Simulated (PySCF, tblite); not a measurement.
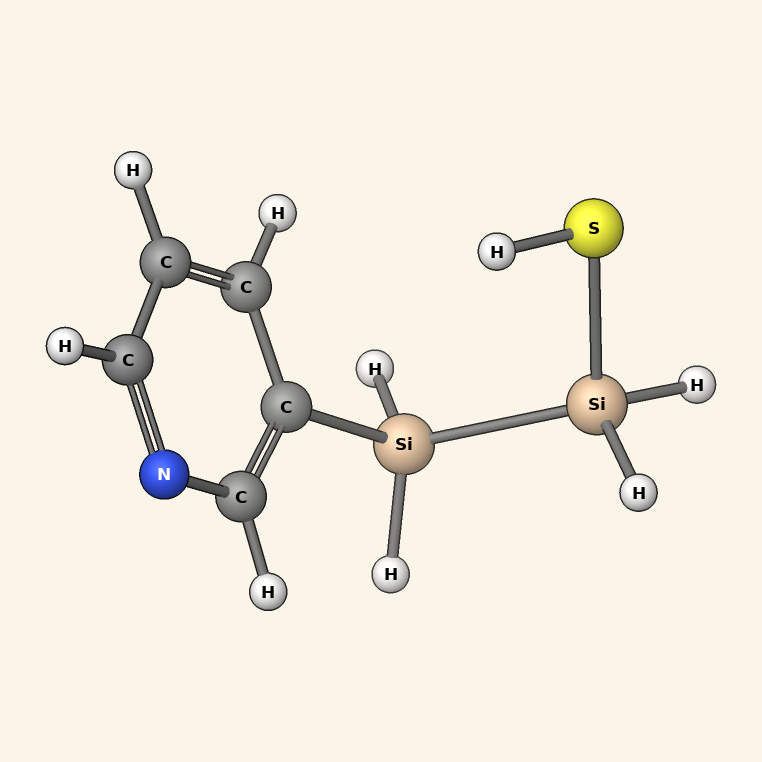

A ball-and-stick model of a molecule. Multiple sticks mark multiple bonds (one Kekulé form).

Computed geometry: GFN2-xTB optimisation. A GFN2-xTB frequency run at this geometry shows a minimum.

**Which formula does it have?**

C₅H₉NSSi₂, 18 atoms: 5 carbon, 9 hydrogen, 1 nitrogen, 1 sulfur and 2 silicon.

**How many bonds of each kind are drawn?**

4 C–C, 4 Si–H, 4 C–H, 2 C–N, 1 S–Si, 1 Si–Si, 1 C–Si, 1 S–H.

The parts below concern this one geometry. Atoms keep their numbers from picture to picture.

### Geometry

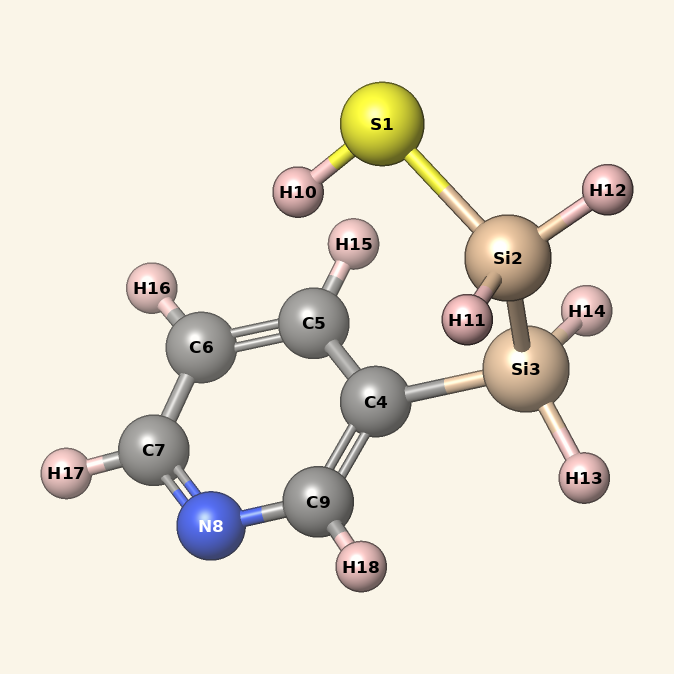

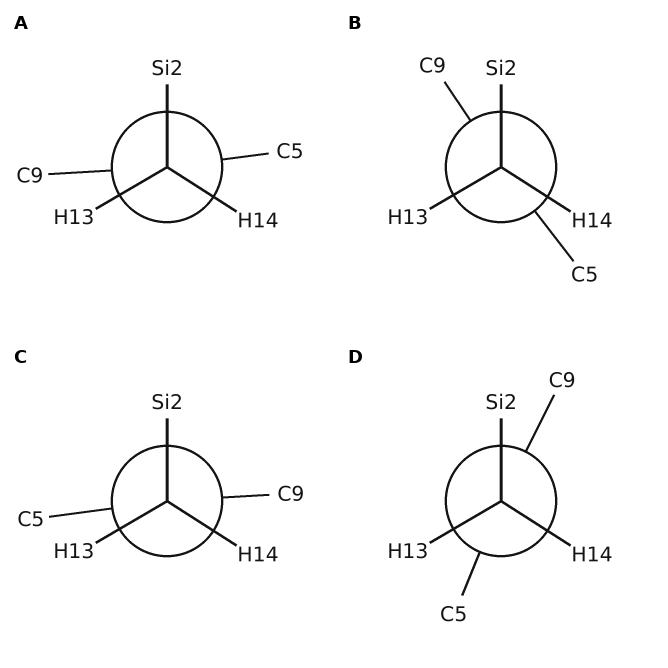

Atoms fade into the background with distance from the viewer. Bonds that would overlap in a projection are set slightly apart. A GFN2-xTB frequency run at this geometry shows a minimum.

**Which Newman projection shows the view along Si3–C4, with Si3 in front?**

A. The torsion angle Si2–Si3–C4–C5 is 82°, about perpendicular.

### Bond orders

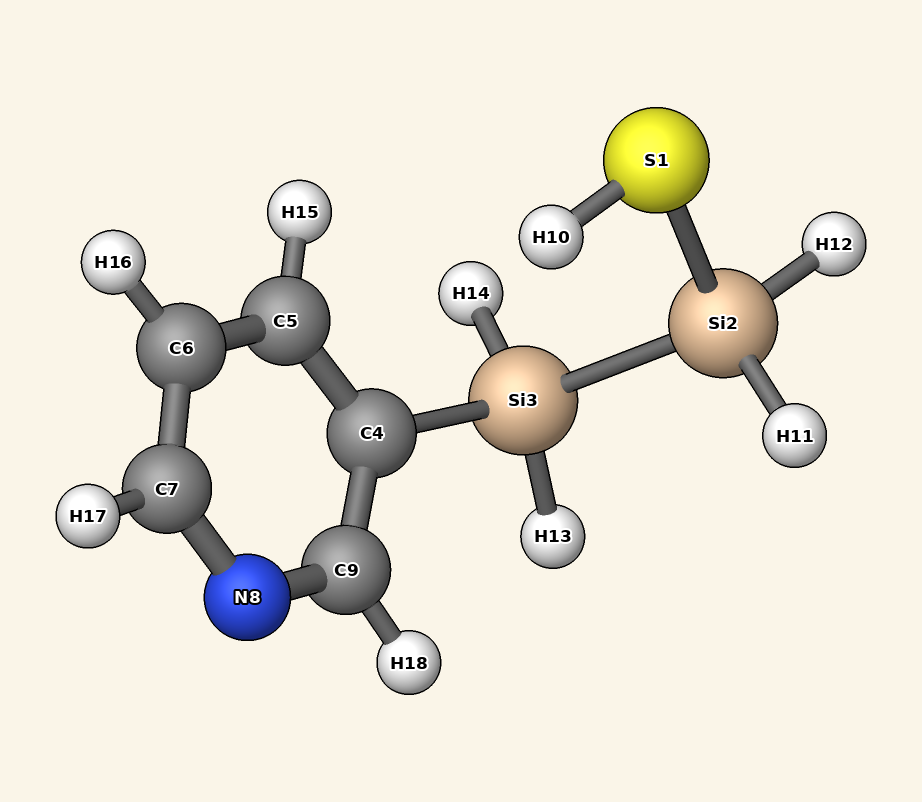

The thickness of each stick grows with its Mayer bond order. A GFN2-xTB frequency run at this geometry shows a minimum. Method: PBE0/pcSseg-1 (PySCF 2.14.0).

List the Mayer bond orders of S1–Si2, Si2–Si3, Si3–C4, C4–C5, C4–C9, C5–C6, C6–C7, C7–N8, N8–C9 (bonds between heavy atoms, one of each equivalent set).

```csv
bond,Mayer order,length (Å)
S1–Si2,0.97,2.165
Si2–Si3,0.87,2.324
Si3–C4,0.85,1.890
C4–C5,1.40,1.394
C4–C9,1.38,1.394
C5–C6,1.45,1.384
C6–C7,1.39,1.387
C7–N8,1.47,1.322
N8–C9,1.50,1.319
```

### NMR shielding

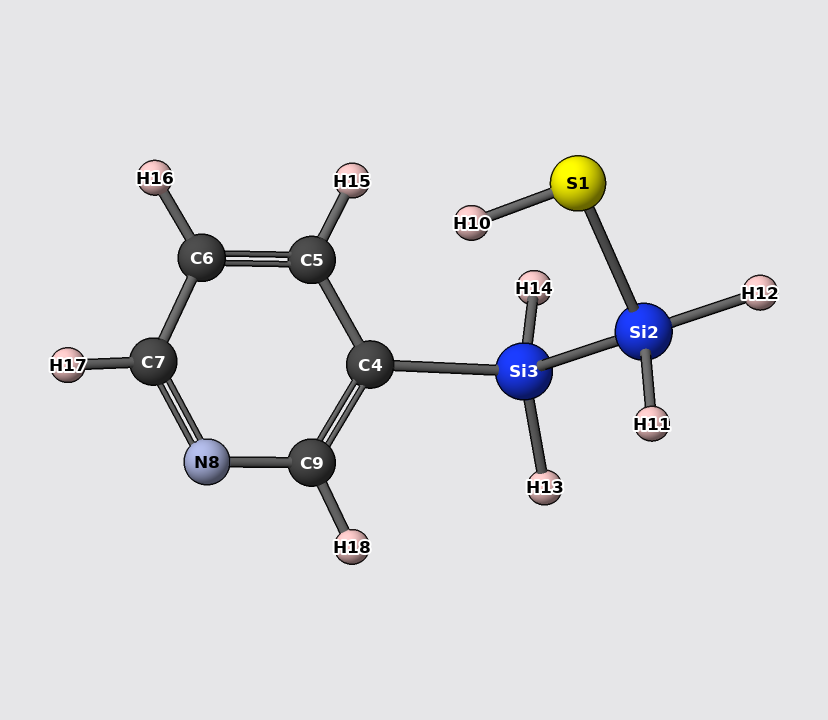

The questions are on isotropic NMR shieldings of the Si atoms. A GFN2-xTB frequency run at this geometry shows a minimum. Level of theory: GIAO PBE0/pcSseg-1 NMR shielding, non-relativistic, gas phase (PySCF 2.14.0).

Give the isotropic NMR shieldings of the Si atoms atom by atom.

| atom | σ (ppm) |
| --- | --- |
| Si2 | 408.3 |
| Si3 | 423.5 |

### Ring current

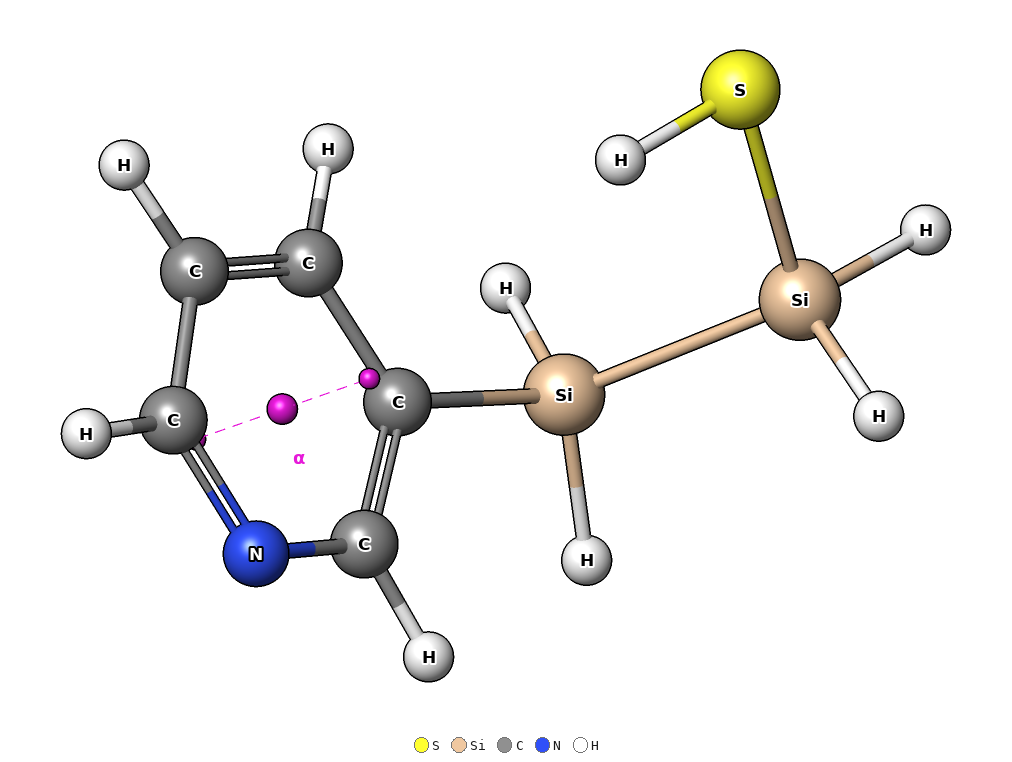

The small points mark where nucleus-independent chemical shifts (NICS) were computed: at the centre of each lettered ring and 1 Å above and below it. A GFN2-xTB frequency run at this geometry shows a minimum. Properties computed with GIAO PBE0/pcSseg-1 NMR shielding, non-relativistic, gas phase (PySCF 2.14.0).

Give NICS(0), NICS(1) and the out-of-plane component NICS(1)zz for each ring (means of the two sides).

```json
{"ring": "α", "members": "C5N", "NICS(0)": "−6.5", "NICS(1)": "−11.0", "NICS(1)zz": "−28.2"}
```

Values in ppm.

**What do the values say about the ring currents?**

Ring α: diatropic, as in an aromatic ring. NICS is one index among several.

### Electronic properties

A GFN2-xTB frequency run at this geometry shows a minimum. Properties computed with PBE0/pcSseg-1, gas phase (PySCF 2.14.0).

Predict the main results.

- dipole moment: 1.30 D
- HOMO energy (Kohn–Sham orbital): −7.24 eV
- LUMO energy (Kohn–Sham orbital): −1.29 eV
- HOMO–LUMO gap: 5.95 eV

The geometry is semi-empirical. Around Si such bond lengths and angles can be off by a tenth of an ångström or more and by several degrees, and values that hang on the shape move with them.

Wall time with 18 atoms in the input: PBE0/pcSseg-1 NMR shielding in PySCF, 82 s, on one thread of Arm Neoverse N1. The hosts were shared with other jobs, which can slow a run.
